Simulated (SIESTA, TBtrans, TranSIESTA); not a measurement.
**5 layers of CaO(001) between Li(100) leads: electron transport**

How does 5 layers of CaO(001) between Li(100) leads carry current as the voltage rises? The current runs along the third cell vector; the first and last atoms are layers of the leads.

Program: SIESTA 5.4.2, TranSIESTA 5.4.2 and TBtrans 5.4.2. Level of theory: LDA, numerical atomic orbitals (SZP), PseudoDojo norm-conserving files converted to PSML; Green functions with half-infinite leads, in the first sound run; inputs show where later runs differ. Results are calculated unless marked as measured.

**1. Starting point**

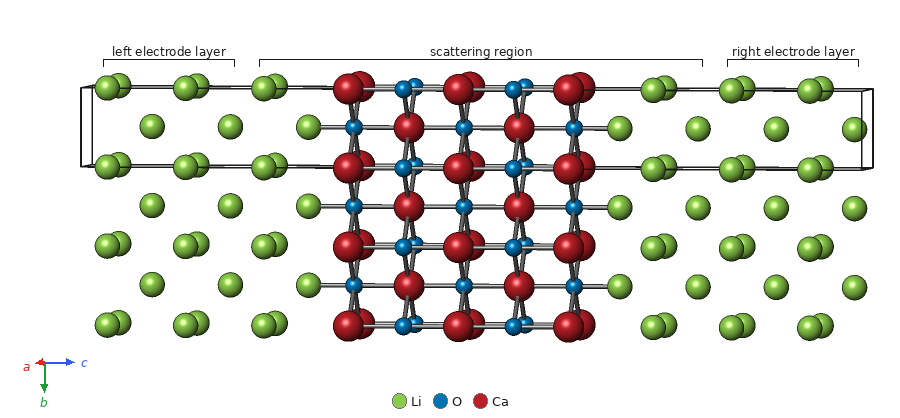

The cell as given, from the side, with the c axis across the page (lithium green, oxygen blue, calcium red). 1×3×1 cells are drawn. Some periodic images of atoms are drawn too.

The cell holds 23 atoms: 13 Li, 5 O and 5 Ca. Cell: a = 3.440 Å, b = 3.440 Å, c = 34.320 Å, α = 90.0°, β = 90.0°, γ = 90.0°. Regions: left electrode layer, 4 atoms (4 Li); scattering region, 15 atoms (5 Li, 5 O and 5 Ca); right electrode layer, 4 atoms (4 Li). The structure's axis is c.

Structure file:

```xyz
23
Lattice="3.4400 0.0000 0.0000 0.0000 3.4400 0.0000 0.0000 0.0000 34.3200" Properties=species:S:1:pos:R:3 pbc="T T T"
Li    0.0000    0.0000    0.8600
Li    1.7200    1.7200    2.5800
Li    0.0000    0.0000    4.3000
Li    1.7200    1.7200    6.0200
Li    0.0000    0.0000    7.7400
Li    1.7200    1.7200    9.4600
O     1.7200    1.7200   11.4600
Ca    0.0000    0.0000   11.4600
O     0.0000    0.0000   13.8800
Ca    1.7200    1.7200   13.8800
O     1.7200    1.7200   16.3000
Ca    0.0000    0.0000   16.3000
O     0.0000    0.0000   18.7200
Ca    1.7200    1.7200   18.7200
O     1.7200    1.7200   21.1400
Ca    0.0000    0.0000   21.1400
Li    1.7200    1.7200   23.1400
Li    0.0000    0.0000   24.8600
Li    1.7200    1.7200   26.5800
Li    0.0000    0.0000   28.3000
Li    1.7200    1.7200   30.0200
Li    0.0000    0.0000   31.7400
Li    1.7200    1.7200   33.4600
```

**2. The electrode**

First the electrode alone: a periodic run of one principal layer, saved for the self-energies. Its Fermi level is the reference for all that follows.

Input file ELEC.fdf:

```
SystemLabel ELEC
NumberOfAtoms 4
NumberOfSpecies 3
%block ChemicalSpeciesLabel
  1 3 Li
  2 8 O
  3 20 Ca
%endblock ChemicalSpeciesLabel
LatticeConstant 1.0 Ang
%block LatticeVectors
  3.440000 0.000000 0.000000
  0.000000 3.440000 0.000000
  0.000000 0.000000 6.880000
%endblock LatticeVectors
AtomicCoordinatesFormat Ang
%block AtomicCoordinatesAndAtomicSpecies
  0.000000 0.000000 0.860000 1
  1.720000 1.720000 2.580000 1
  0.000000 0.000000 4.300000 1
  1.720000 1.720000 6.020000 1
%endblock AtomicCoordinatesAndAtomicSpecies
XC.Functional LDA
XC.Authors PW92
PAO.BasisSize SZP
PAO.EnergyShift 0.01 Ry
PAO.SplitNorm 0.15
Mesh.Cutoff 300 Ry
ElectronicTemperature 300 K
Spin non-polarized
MaxSCFIterations 200
SCF.MustConverge true
SCF.DM.Tolerance 0.0001
SCF.H.Tolerance 0.001 eV
SCF.Mixer.Method Pulay
SCF.Mixer.Weight 0.05
SCF.Mixer.History 10
WriteMullikenPop 1
PAO.Polarization.NonPerturbative true
%block kgrid.MonkhorstPack
  8 0 0 0.0
  0 8 0 0.0
  0 0 14 0.0
%endblock kgrid.MonkhorstPack
Diag.ParallelOverK true
TS.HS.Save true
TS.DE.Save true
```

Run with:

```
> OMP_NUM_THREADS=1 mpirun -n 4 siesta ELEC.fdf > main.lead.out
```

Log:

```text
[set-up: chosen lines alone; mixer, timer, moment and ruler lines and repeats of a warning are left out throughout]
                           *  WELCOME TO SIESTA  *
reinit: Reading from file ELEC.fdf
reinit: System Label: ELEC
Semicore shell(s) with  2 electrons included in the valence for Li
Semicore shell(s) with  8 electrons included in the valence for Ca
%block PAO.Basis                 # Define Basis set
# WARNING: This information might be incomplete!
Li                    3                    # Species label, number of l-shells
 n=1   0   1                         # n, l, Nzeta
   2.466
   1.000
 n=2   0   1                         # n, l, Nzeta
   9.023
   1.000
 n=2   1   1                         # n, l, Nzeta
   9.023
   1.000
O                     3                    # Species label, number of l-shells
 n=2   0   1                         # n, l, Nzeta
   3.554
   1.000
 n=2   1   1                         # n, l, Nzeta
   4.291
   1.000
 n=3   2   1                         # n, l, Nzeta
   4.291
   1.000
Ca                    4                    # Species label, number of l-shells
 n=3   0   1                         # n, l, Nzeta
   3.202
   1.000
 n=4   0   1                         # n, l, Nzeta
   8.345
   1.000
 n=3   1   1                         # n, l, Nzeta
   3.640
   1.000
 n=4   1   1                         # n, l, Nzeta
   8.345
   1.000
%endblock PAO.Basis
siesta: System type = bulk
initatomlists: Number of atoms, orbitals, and projectors:      4    20    32
redata: Spin configuration                          = none
redata: Mesh Cutoff                                 =   300.0000 Ry
redata: Max. number of SCF Iter                     =      200
Total number of electrons:    12.000000
siesta: k-grid: Number of k-points = 488
Attempting to read DM from file... Failed...
InitMesh: MESH = 36 x 36 x 72 = 93312
InitMesh: Mesh cutoff (required, used) =   300.000   302.684 Ry
[...]
iscf     Eharris(eV)        E_KS(eV)     FreeEng(eV)     dDmax    Ef(eV) dHmax(eV)
   scf:    1     -765.332834     -773.683328     -773.687433  0.923487 -6.208280  0.292620
   scf:    2     -773.683354     -773.683341     -773.687447  0.000084 -6.209137  0.277711
   scf:    3     -773.683553     -773.683448     -773.687574  0.001558 -6.225116  0.000106
   scf:    4     -773.683448     -773.683448     -773.687574  0.000012 -6.225194  0.000368
SCF Convergence by DM+H criterion
max |DM_out - DM_in|         :     0.0000116944
max |H_out - H_in|      (eV) :     0.0003682179
SCF cycle converged after 4 iterations
[...]
siesta: E_KS(eV) =             -773.6834
[...]
Max    0.000000    constrained
[...]
siesta: Final energy (eV):
siesta:  Band Struct. =    -445.188165
siesta:       Kinetic =     563.269885
siesta:       Hartree =     193.929426
siesta:         Edftu =       0.000000
siesta:       Eso     =       0.000000
siesta:    Ext. field =       0.000000
siesta:         Exch. =    -153.186333
siesta:         Corr. =     -18.239461
siesta:     Bulk bias =       0.000000
siesta:   Exch.-corr. =    -171.425794
siesta:  Ion-electron =   -1171.440209
siesta:       Ion-ion =    -188.016757
siesta:       Ekinion =       0.000000
siesta: D3 dispersion =       0.000000
siesta:         Total =    -773.683448
siesta:         Fermi =      -6.225194
[...]
WARNING: BASIS_ENTHALPY and BASIS_HARRIS_ENTHALPY files are deprecated. They will be removed in future releases.
[...]
Mulliken Atomic Populations:
Atom #   charge [q] valence [e]  Species
     1    -0.000000    3.000000  Li
     2    -0.000000    3.000000  Li
     3     0.000000    3.000000  Li
     4     0.000000    3.000000  Li
--------------------
 Total    -0.000000
[...]
Job completed
Job completed
```

Elapsed: 3.2 s, on 4 MPI ranks of Arm Neoverse V1, shared host; peak memory 0.69 GiB.

Numbers from this step:

- free energy: -773.6876 eV
- Fermi energy: -6.225 eV
- orbitals: 20
- largest coupling past the next principal layer: 0.002765 eV

SIESTA lists orbital radii in bohr. The longest on the lead's atoms, 9.02 bohr, is 4.77 Å, so two such orbitals overlap up to 9.55 Å; the nearest atoms of layers two apart are 8.94 Å apart. The projectors of the pseudopotentials let the Hamiltonian reach a little farther than the overlap.

The open system couples each principal layer to its neighbours alone. The stored Hamiltonian's elements past the next layer are 0.0028 eV at most, small enough to leave out.

(Continued in part 2 of 6.)

[Logs are printed without paths, hosts, clocks, repeated set-up lines and the standing remarks that a program may print on its own settings, such as how far it seeks lower states.]

[Hosts, paths, dates, database ids (printed as entryN), source tags and the programs' standing remarks are cut or masked in the printed files.]

[The hand estimate by Mott's formula is printed only where it lies within 25 % of the full integral.]
